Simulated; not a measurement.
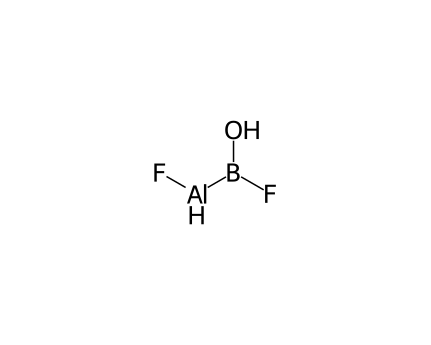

2D structure.

Give its SMILES.

Answer. O[B](F)[AlH][F]

Give the formula, hydrogens included.

Answer. AlBF2H2O.

An optimisation with PBE0-D4/def2-TZVP gave a structure of which point group?

Answer. Cs. Other conformers may differ.

More results for the same structure follow; atom numbers are the same in all pictures, views and colours differ. The computed structure is the end point of a PBE0-D4/def2-TZVP optimisation.

## Geometry

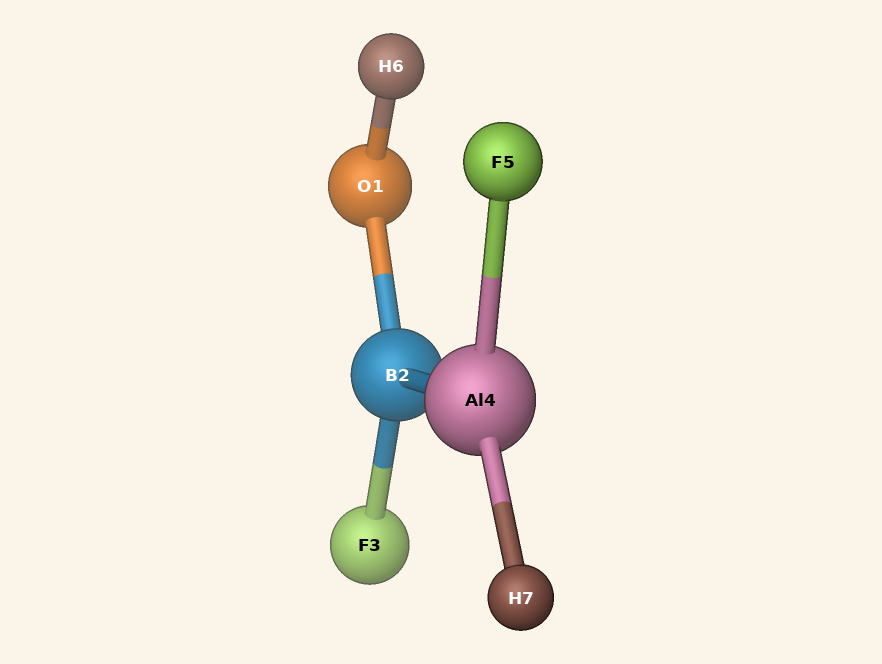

B2 lies behind Al4. The molecule seen a little off the Al4–B2 bond, Al4 in front. Depth is shown by fading: the farther an atom, the more it takes the colour of the background.

What is the torsion angle F5–Al4–B2–F3? The sign is positive where the front bond must turn clockwise to cover the back bond.

Answer. 180°, antiperiplanar (anti).

## Levels of theory compared

Program: an electronic-structure code.

At this fixed geometry, give HOMO energy (eV) at these levels: B97M-V/def2-TZVPP; BLYP-D4/def2-TZVPP; CAM-B3LYP-D4/def2-TZVPP; PBE0-D4/def2-SVP; r2SCAN0-D4/def2-TZVPP; revPBE-D4/def2-TZVPP; ωB97M-V/def2-QZVPP; ωB97M-V/def2-SVP.

```json
{"level": "B97M-V/def2-TZVPP", "HOMO energy (eV)": "−6.96"}
{"level": "BLYP-D4/def2-TZVPP", "HOMO energy (eV)": "−6.56"}
{"level": "CAM-B3LYP-D4/def2-TZVPP", "HOMO energy (eV)": "−9.36"}
{"level": "PBE0-D4/def2-SVP", "HOMO energy (eV)": "−7.82"}
{"level": "r2SCAN0-D4/def2-TZVPP", "HOMO energy (eV)": "−8.13"}
{"level": "revPBE-D4/def2-TZVPP", "HOMO energy (eV)": "−6.58"}
{"level": "ωB97M-V/def2-QZVPP", "HOMO energy (eV)": "−10.13"}
{"level": "ωB97M-V/def2-SVP", "HOMO energy (eV)": "−9.94"}
```

## Vibrations

Harmonic vibrations computed with RKS PBE0-D4/def2-TZVP at a stationary point of the same level.

List the wavenumbers.

Answer. 15 modes: 63, 78, 259, 344, 360, 526, 576, 621, 648, 816, 987, 1253, 1388, 1949, 3890 cm⁻¹.

## Dipole moment

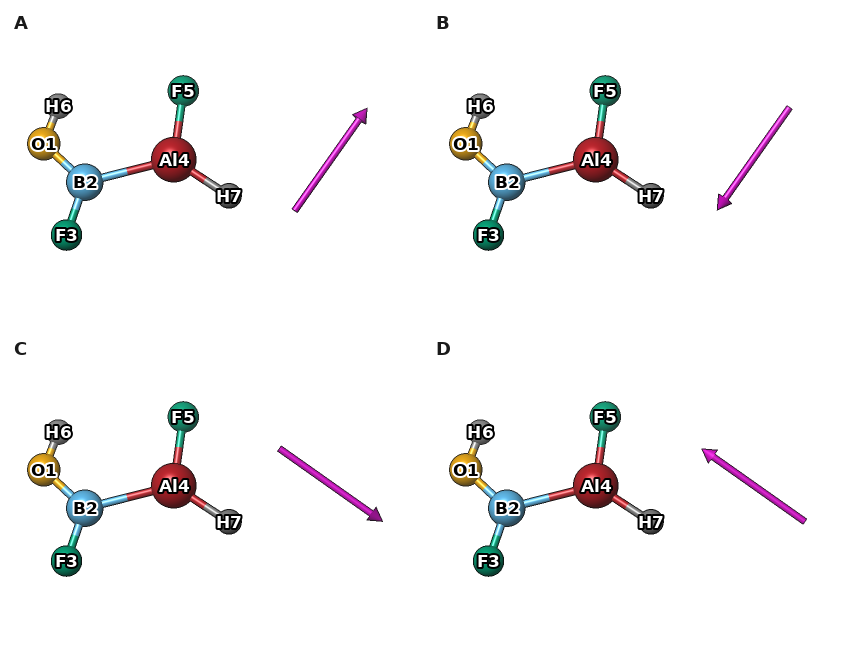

The same molecule four times, each with an arrow. Method: RKS r2SCAN-D4/def2-TZVPP.

Which arrow points along the dipole moment, from the negative to the positive end?

Answer. A. The dipole moment is 0.70 D; it points from the side of F3 to the side of F5 (the outermost atoms at the two ends).

Run times: 11 timed runs behind this (inputs of 7 atoms) took 0.5 to 39 s of wall time each (median 1.8 s), on 2 threads of AMD EPYC 9B45. For example: PBE0-D4/def2-SVP single point, 0.5 s; revPBE-D4/def2-TZVPP single point, 0.8 s; r2SCAN-D4/def2-TZVPP single point, 1.7 s; wB97M-V/def2-SVP single point, 1.8 s; wB97M-V/def2-QZVPP single point, 6 s; PBE0-D4/def2-TZVP vibrational analysis, 39 s. Launch command: `dft run in.yaml --threads 2 --pin off --events-out ev --progress --plain --max-ram 4352MiB`. Each time covers all that its run computed. The hosts were shared with other jobs. The program was a development build.
